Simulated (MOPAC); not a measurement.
**Single-point calculation, with input and output: SnH3ClO2 (charge +1)**

SnH3ClO2, charge +1, multiplicity 2, computed with PM3, unrestricted (MOPAC 23.2.5).

The geometry was optimised with PM3.

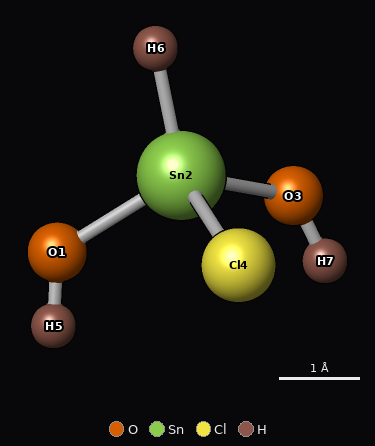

*The structure as given in the input (ball-and-stick view, seen at a tilt; atoms are numbered from 1 in the order of the input). Sticks mark near contacts.*

**The input (clh3o2sn.mop)**
```
DISP UHF 1SCF CHARGE=1 PM3 AUX(PRECISION=6) T=10M THREADS=1
ClH3O2Sn

O     -0.371014 1     1.548437 1    -0.539269 1
Sn    -0.108209 1    -0.041094 1     0.532440 1
O      1.562856 1    -0.875021 1     0.026226 1
Cl    -1.766065 1    -1.534757 1    -0.191463 1
H     -0.472488 1     1.555538 1    -1.473179 1
H     -0.171018 1     0.289115 1     2.159111 1
H      1.749393 1    -1.231052 1    -0.822872 1
```

Run on 1 thread of Arm Neoverse V1, 24 GiB of memory available, shared host.

Launch command:
```bash
mopac clh3o2sn.mop
```

**Output**
```
MOPAC v23.2.5
PM3 CALCULATION RESULTS

 *  PM3        - The PM3 Hamiltonian to be used
 *  UHF        - UNRESTRICTED HARTREE-FOCK CALCULATION
 *
 *
 *
 *                 CHARGE ON SYSTEM = +1
 *
 *
 *
 *  1SCF       - DO 1 SCF AND THEN STOP
 *  THREADS=1  - MULTI-THREADING NOT USED
 *  AUX        - OUTPUT AUXILIARY INFORMATION
 *  DISP       - PRINT DISPERSION AND HYDROGEN BOND ENERGIES
DISP UHF 1SCF CHARGE=1 PM3 AUX(PRECISION=6) T=10M THREADS=1
 ClH3O2Sn

   ATOM   CHEMICAL          X               Y               Z
  NUMBER   SYMBOL      (ANGSTROMS)     (ANGSTROMS)     (ANGSTROMS)

     1       O         -0.37101400  *   1.54843700  *  -0.53926900  *
     2      Sn         -0.10820900  *  -0.04109400  *   0.53244000  *
     3       O          1.56285600  *  -0.87502100  *   0.02622600  *
     4      Cl         -1.76606500  *  -1.53475700  *  -0.19146300  *
     5       H         -0.47248800  *   1.55553800  *  -1.47317900  *
     6       H         -0.17101800  *   0.28911500  *   2.15911100  *
     7       H          1.74939300  *  -1.23105200  *  -0.82287200  *

          CARTESIAN COORDINATES

    NO.       ATOM           X           Y           Z

     1         O         -0.3710      1.5484     -0.5393
     2        Sn         -0.1082     -0.0411      0.5324
     3         O          1.5629     -0.8750      0.0262
     4        Cl         -1.7661     -1.5348     -0.1915
     5         H         -0.4725      1.5555     -1.4732
     6         H         -0.1710      0.2891      2.1591
     7         H          1.7494     -1.2311     -0.8229

           Empirical Formula: H3 O2 Sn Cl  =     7 atoms

      MOLECULAR POINT GROUP   :   Cs

          UHF CALCULATION, NO. OF ALPHA ELECTRONS =   13
                           NO. OF BETA  ELECTRONS =   12

 -------------------------------------------------------------------------------
 DISP UHF 1SCF CHARGE=1 PM3 AUX(PRECISION=6) T=10M THREADS=1
 ClH3O2Sn

     1SCF WAS SPECIFIED, SO BFGS WAS NOT USED
     SCF FIELD WAS ACHIEVED

                              PM3 CALCULATION

          FINAL HEAT OF FORMATION =        135.63147 KCAL/MOL =     567.48208 KJ/MOL

          TOTAL ENERGY            =     -23577.95952 KCAL/MOL = ELECTRONIC ENERGY + CORE-CORE REPULSION
          ENERGY OF ATOMS         =      23713.59099 KCAL/MOL
                              SUM =        135.63147 KCAL/MOL
          DISPERSION ENERGY       =          0.00000 KCAL/MOL
                              SUM =        135.63147 KCAL/MOL = FINAL HEAT OF FORMATION

          TOTAL ENERGY            =      -1022.43709 EV
          ELECTRONIC ENERGY       =      -2405.13153 EV
          CORE-CORE REPULSION     =       1382.69443 EV
          COSMO AREA              =        122.12 SQUARE ANGSTROMS
          COSMO VOLUME            =        111.69 CUBIC ANGSTROMS

          IONIZATION POTENTIAL    =         17.102994 EV
          ALPHA SOMO LUMO (EV)    =        -17.167 -7.670
          BETA  SOMO LUMO (EV)    =        -17.103-10.612
          NO. OF ALPHA ELECTRONS  =         13
          NO. OF BETA  ELECTRONS  =         12
          MOLECULAR WEIGHT        =        189.1655         POINT GROUP:  Cs

          MOLECULAR DIMENSIONS (Angstroms)

            Atom       Atom       Distance
            H     7    H     6     3.85890
            H     5   Cl     4     3.56263
           Cl     4    O     3     2.76130

          SCF CALCULATIONS        =          1

          WALL-CLOCK TIME         =      0.008 SECONDS
          COMPUTATION TIME        =      0.010 SECONDS

   ATOM   CHEMICAL          X               Y               Z
  NUMBER   SYMBOL      (ANGSTROMS)     (ANGSTROMS)     (ANGSTROMS)

     1       O         -0.37101400  *   1.54843700  *  -0.53926900  *
     2      Sn         -0.10820900  *  -0.04109400  *   0.53244000  *
     3       O          1.56285600  *  -0.87502100  *   0.02622600  *
     4      Cl         -1.76606500  *  -1.53475700  *  -0.19146300  *
     5       H         -0.47248800  *   1.55553800  *  -1.47317900  *
     6       H         -0.17101800  *   0.28911500  *   2.15911100  *
     7       H          1.74939300  *  -1.23105200  *  -0.82287200  *

                             CARTESIAN COORDINATES

   1    O       -0.371014000     1.548437000    -0.539269000
   2   Sn       -0.108209000    -0.041094000     0.532440000
   3    O        1.562856000    -0.875021000     0.026226000
   4   Cl       -1.766065000    -1.534757000    -0.191463000
   5    H       -0.472488000     1.555538000    -1.473179000
   6    H       -0.171018000     0.289115000     2.159111000
   7    H        1.749393000    -1.231052000    -0.822872000

           Empirical Formula: H3 O2 Sn Cl  =     7 atoms

      MOLECULAR POINT GROUP   :   Cs

          ALPHA EIGENVALUES
 -62.77094 -41.05914 -40.99853 -23.53025 -21.98429 -20.81952 -19.38188 -18.34270
 -18.21314 -17.79414 -17.51245 -17.30530 -17.16710  -7.66951  -5.25674  -4.64217
  -4.35223   0.13166   0.19556

           BETA EIGENVALUES
 -59.48457 -41.05819 -40.99686 -23.51109 -21.98425 -20.79076 -19.02612 -18.20076
 -18.16209 -17.51444 -17.31492 -17.10299 -10.61223  -7.59907  -5.18785  -4.66060
  -4.18598   0.12974   0.19490

              NET ATOMIC CHARGES AND DIPOLE CONTRIBUTIONS

  ATOM NO.   TYPE          CHARGE      No. of ELECS.   s-Pop       p-Pop
    1          O          -0.551991        6.5520     1.77158     4.78041
    2         Sn           1.328535        2.6715     1.08058     1.59088
    3          O          -0.551934        6.5519     1.77159     4.78035
    4         Cl           0.317747        6.6823     1.97586     4.70639
    5          H           0.259694        0.7403     0.74031
    6          H          -0.061706        1.0617     1.06171
    7          H           0.259657        0.7403     0.74034
 DIPOLE           X         Y         Z       TOTAL
 POINT-CHG.    -3.499    -2.855    -0.258     4.523
 HYBRID         0.397    -0.003    -1.371     1.427
 SUM           -3.101    -2.858    -1.629     4.521

          ATOMIC ORBITAL ELECTRON POPULATIONS

     Atom    s        px        py        pz
    1  O   1.77158   1.90268   1.55222   1.32552
    2 Sn   1.08058   0.43831   0.44552   0.70706
    3  O   1.77159   1.52017   1.79940   1.46078
    4 Cl   1.97586   1.73257   1.86808   1.10575
    5  H   0.74031
    6  H   1.06171
    7  H   0.74034

                    (SZ)    =    0.500000
                    (S**2)  =    0.752555

          ATOMIC ORBITAL SPIN POPULATIONS

    Atom   Total    s     px     py     pz
         Atomic
    1  O  0.0070 -0.000  0.000  0.007  0.000
    2 Sn -0.0449 -0.020 -0.001 -0.000 -0.023
    3  O  0.0076 -0.000  0.005  0.002  0.001
    4 Cl  0.9657  0.002  0.112  0.000  0.852
    5  H -0.0008 -0.001
    6  H  0.0663  0.066
    7  H -0.0008 -0.001

 *                    *
 * JOB ENDED NORMALLY *
 *                    *

 TOTAL JOB TIME:             0.02 SECONDS

 == MOPAC DONE ==
```

**Results in brief**

| quantity | value |
| --- | --- |
| outcome | converged |
| total energy | −37.573870 hartree |
| dispersion energy | 0.000000 hartree |
| heat of formation | 135.63 kcal/mol |
| basis functions | 19 |
| ⟨S²⟩ | 0.753 |
| peak memory | 0.086 GiB |

MOPAC's energies along a path are heats of formation.
